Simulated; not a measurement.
**CaS: single-point calculation**

The run: single-point calculation of CaS (Fm-3m, 2 atoms in the cell). Method and program: DFT, PBEsol, all-electron LAPW, scalar-relativistic, no spin polarisation.

It belongs to a series of runs on one base structure; here: reactant 1, LAPW. Figures and captions count atoms from 1; the log counts them from 0 in places.

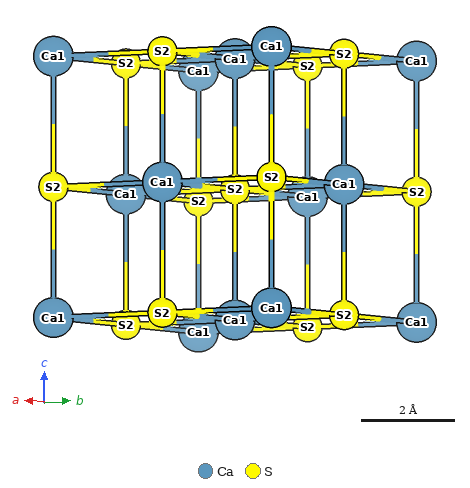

Figure 1. The structure (ball-and-stick view of the cell 4 times as large as that of the calculation, set on its symmetry axes, seen at an oblique angle; atoms are numbered from 1 in the order of the input).

### Input file
```yaml
crystal:
  lattice:
    - [0.0, 2.8171752374, 2.8171752374]
    - [2.8171752374, 0.0, 2.8171752374]
    - [2.8171752374, 2.8171752374, 0.0]
  atoms:
    - { symbol: Ca, position: [0.0, 0.0, 0.0] }
    - { symbol: S, position: [0.5, 0.5, 0.5] }
kpoints:
  mp_grid: { grid: [9, 9, 9] }
scf:
  occupations: { method: fermi_dirac, width: 0.02 }
hamiltonian:
  xc: pbesol
  pseudopotentials: { kind: all_electron, lapw: { basis_error: 0.0005 } }
output:
  forces: true
  stress: true
  eigenvalues: true
```

Launch command:
```bash
dft run input.yaml --threads 2 --pin off --max-ram 5120MiB --backend cpu --events-out ev --progress --plain --runs-dir out
```

### Log
```
LAPW: plane waves up to 6.948 Å⁻¹, error target 5.0e-4 eV per atom; small_component_spin mean_spin; S in spheres of 1.344 Å, 14 of its electrons in bands, Dirac shells []; Ca in spheres of 1.473 Å, 10 of its electrons in bands, Dirac shells [] (how accurate: hamiltonian.pseudopotentials.lapw.basis_error, Limitations)
Engine: dft, aarch64-unknown-linux-gnu
Pseudopotentials: kind: all_electron
Pseudopotential: Ca, LAPW, valence charge 10, lapw/all_electron/scalar/gaussian/Ca, Koelling and Harmon's equation, gaussian nucleus
Pseudopotential: S, LAPW, valence charge 14, lapw/all_electron/scalar/gaussian/S, Koelling and Harmon's equation, gaussian nucleus
Functional definition: PBEsol
  exchange = pbesol_x
  correlation = pbesol_c
Crystal: 2 atoms, lattice volume = 44.717 Å³
Basis set: ecut = 183.92377379579588 eV, 259 PW (Γ), exchange–correlation at level 2
Bands: 16, of which v1, the nominal top of the filled ones, is band 12 counted from 1 (11 counted from 0)
Symmetry: 48 space group operations
Space group: Fm-3m (ITA 225), of the structure as read, at distance tolerance 3.5e-5 Å
k-points: 35 of 729
Non-local potential: Ca, projectors of the file, none
Non-local potential: S, projectors of the file, none
Initial density: superposition of atomic densities (chi_scale 0.1, normalization cell, long waves kept (reshape's long-wave potential 0.00 eV rms))
Initial wavefunctions: plane waves of lowest kinetic energy (no species holds an atomic orbital)
Functional: x = pbesol(κ = 0.804, μ = 0.12345679012345678), c = pbesol(β = 0.046)
iter 1 solved again at ethr=2.76e-3 eV; its pass at ethr=1.00e-1 eV (dr2=6.63e-1 eV) is discarded
SCF iter   1: F=—  HF=-29341.492775 eV  |F-HF|=—  |Δ(HF+E_count)|=         —  Δρ=2.80e-2  dr2=6.63e-1  ethr=2.76e-3  ⟨swp⟩=2.1  Hψ=3920  notcnv=0
preconditioner: auto → none  [insulator: Δε(μ)=2.857 eV  Ē_g=16.525 eV  σ=0.020 eV  W_gap=1.00  n_scr=14 (ndim 8)  ℏωp=20.8 eV  f_vac=0.000  D(μ)=0.00/eV (n_scr^D=0)  ε∞_Penn≈2.6]
iter 2 solved again at ethr=6.28e-5 eV; its pass at ethr=2.76e-3 eV (dr2=1.51e-2 eV) is discarded
SCF iter   2: F=—  HF=-29341.306443 eV  |F-HF|=—  |Δ(HF+E_count)|=   1.86e-1  Δρ=5.93e-3  dr2=1.50e-2  ethr=6.28e-5  ⟨swp⟩=2.4  Hψ=3149  notcnv=0
SCF iter   3: F=—  HF=-29341.297075 eV  |F-HF|=—  |Δ(HF+E_count)|=         —  Δρ=4.49e-3  dr2=1.49e-2  ethr=6.25e-5  ⟨swp⟩=3.0  Hψ=1984  notcnv=0
the basis was enlarged: its passes take 159.7 KiB over the memory plan, 2 of 2 planned eigensolver slots
SCF iter   4: F=—  HF=-29341.299535 eV  |F-HF|=—  |Δ(HF+E_count)|=   2.46e-3  Δρ=1.80e-3  dr2=2.36e-3  ethr=6.22e-5  ⟨swp⟩=2.0  Hψ=1849  notcnv=0
SCF iter   5: F=—  HF=-29341.299911 eV  |F-HF|=—  |Δ(HF+E_count)|=   3.77e-4  Δρ=3.92e-4  dr2=1.10e-4  ethr=9.82e-6  ⟨swp⟩=2.0  Hψ=1721  notcnv=0
SCF iter   6: F=—  HF=-29341.299944 eV  |F-HF|=—  |Δ(HF+E_count)|=   3.26e-5  Δρ=4.30e-5  dr2=1.19e-6  ethr=4.58e-7  ⟨swp⟩=2.0  Hψ=1718  notcnv=0
SCF iter   7: F=-29341.299945 eV  HF=-29341.299945 eV  |F-HF|=1.87e-9  |Δ(HF+E_count)|=   8.17e-7  Δρ=1.76e-6  dr2=1.34e-9  ethr=4.95e-9  ⟨swp⟩=2.6  Hψ=1747  notcnv=0
SCF 1 converged in 7 iterations: F = -29341.299945 eV  dr2 = 1.34e-9
SCF converged after 7 iterations
Free energy (F): -29341.299945 eV
Harris-Foulkes:  -29341.299945 eV  (|F-HF|=1.87e-9)
Internal energy: -29341.299945 eV  (E = F + TS)
E sigma→0 (E₀):  -29341.299945 eV
Fermi energy:    7.969985 eV
--- Per-component energies (eV) ---
  E_band       = -1359.159773
  E_kinetic    = 29527.274776
  E_xc         = -1643.017161
  E_electrostatic = -57225.557560  (all electrons and nuclei)
  E_smearing   = -0.000000  (= −TS)
  E_closure    = 0.000000  (closes the sum)
  E_atoms      = -29330.408129  (free atoms, spherical and without spin; not in F)
  Σ components = -29341.299945   (vs F -29341.299945, Δ=0.00e0)
  Basis errors (estimates in eV, not in F): energy 2.1e-4 per atom: plane waves 1.9e-4 (1.0e-4 summed), levels above the bands 1.9e-81, relativity 1.7e-8, radial functions 1.9e-5, core shells 6.0e-7; eigenvalues (radial functions only) 9.3e-7; not estimated: angular momenta, meshes, grids; target (lapw.basis_error) 5.0e-4; muffin-tin radii S 1.344 Å, Ca 1.473 Å
--- Forces (eV/Å), atoms counted from 1 ---
  atom   1  Ca    -0.00000000     0.00000000     0.00000000
  atom   2  S      0.00000000     0.00000000    -0.00000000
  max |Σ_I F_I| component: 2.96e-31 eV/Å
--- Stress (GPa, compression-positive) ---
       -0.048639       0.000000       0.000000
        0.000000      -0.048639       0.000000
        0.000000       0.000000      -0.048639
  P = ⅓ Tr σ = -0.0486 GPa (-0.486 kbar)
--- Band table (eV; the first three rows and the last of 35) ---
  k-point 0: bands = ["-196.2539", "-141.3004", "-141.3004", "-141.3004", "-32.0231", "-13.0869", "-13.0869", "-13.0869", "-4.5563", "6.8756", "6.8756", "6.8756", "10.9525", "10.9525", "10.9525", "11.0514"]
  k-point 1: bands = ["-196.2539", "-141.3004", "-141.3004", "-141.3004", "-32.0215", "-13.1113", "-13.0887", "-13.0887", "-4.4616", "6.3005", "6.6771", "6.6771", "10.9539", "11.1467", "11.1467", "11.6966"]
  k-point 2: bands = ["-196.2539", "-141.3004", "-141.3004", "-141.3004", "-32.0173", "-13.1718", "-13.0932", "-13.0932", "-4.2118", "5.2154", "6.2608", "6.2608", "11.0226", "11.6461", "11.6461", "12.8457"]
  k-point 34: bands = ["-196.2539", "-141.3004", "-141.3004", "-141.3004", "-32.0050", "-13.2042", "-13.1787", "-13.1476", "-3.7515", "4.7284", "5.1358", "5.3758", "11.2688", "12.0864", "12.9522", "13.5447"]
```

### Summary

- outcome: converged
- space group (tolerance 0.01 Å): Fm-3m (225)
- electrons in bands (core shells apart): 24
- free energy: −29341.2999 eV
- Fermi energy: 7.970 eV
- gap on the k-point mesh: 2.20 eV
- pressure: −0.05 GPa
- largest force (length of the vector): under 0.001 eV/Å
- hardware: 2 threads of Arm Neoverse V2, 24 GiB of memory available, shared host
- wall time: 2.1 s (CPU time 4 s)
- peak memory: 0.26 GiB
